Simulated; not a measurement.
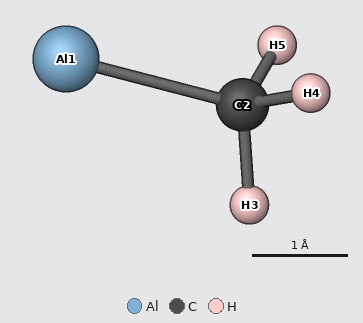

The structure (ball-and-stick view, seen at a tilt; atoms are numbered from 1 in the order of the input). Sticks mark near contacts. Bond lengths as drawn: Al–C 1.99 Å and C–H 1.11 Å.

# CH3Al: single-point calculation

The run: single-point calculation of CH3Al. Method and program: HF/def2-TZVP, RHF.

The geometry was optimised with PBE0/def2-SVP.

### The program's output
```
Functional definition: HF
  name "HF"
  exchange = exact_x
  correlation = 0
682 factors; their error is unknown
mean field evaluation 1: about -7657.9671 eV, gradient 3.0e1 eV
mean field evaluation 2: about -7659.9159 eV, gradient 1.5e1 eV
mean field evaluation 4: about -7660.5073 eV, gradient 3.7e-1 eV
mean field evaluation 8: about -7660.5815 eV, gradient 2.2e-5 eV
mean field -7660.58152947 eV, -281.5211786793 hartree, gradient 2.2e-5 eV, S^2 0.000000; 0 other end points of the search recorded, 0 dependent functions left out
reference -7660.58152947 eV, -281.5211786793 hartree; 11, 11 occupied and 75, 75 virtual orbitals, 682 factors
Total energy: -7660.58152947 eV, -281.5211786793 hartree
```

This output came from the following input.

### The input
```yaml
crystal:
  periodic: [false, false, false]
  atoms:
    - {symbol: Al, position_ang: [0.750114, 0.741747, 0.212143]}
    - {symbol: C, position_ang: [0.858535, -1.110338, 0.944474]}
    - {symbol: H, position_ang: [0.919355, -1.869219, 0.141357]}
    - {symbol: H, position_ang: [-0.025732, -1.363732, 1.559664]}
    - {symbol: H, position_ang: [1.748227, -1.250759, 1.587361]}
basis:
  gaussian:
    orbitals: def2-TZVP
hamiltonian:
  xc: hf
```

Run as:
```bash
dft run input.yaml --threads 1 --pin off --max-ram 3480MiB --events-out events.jsonl --progress --plain --runs-dir runs
```

### Results in brief

```tsv
quantity	value
outcome	converged
total energy	−281.521179 hartree
basis functions	86
SCF solution under orbital rotations	stable
hardware	1 thread of Arm Neoverse V1, 24 GiB of memory available, shared host
peak memory	0.1 GiB
```

Run time: the run behind this (5 atoms in its input) needed 0.34 s of wall time on one thread of Arm Neoverse V1. The machine was shared, so the time is rough. The program was a development build.
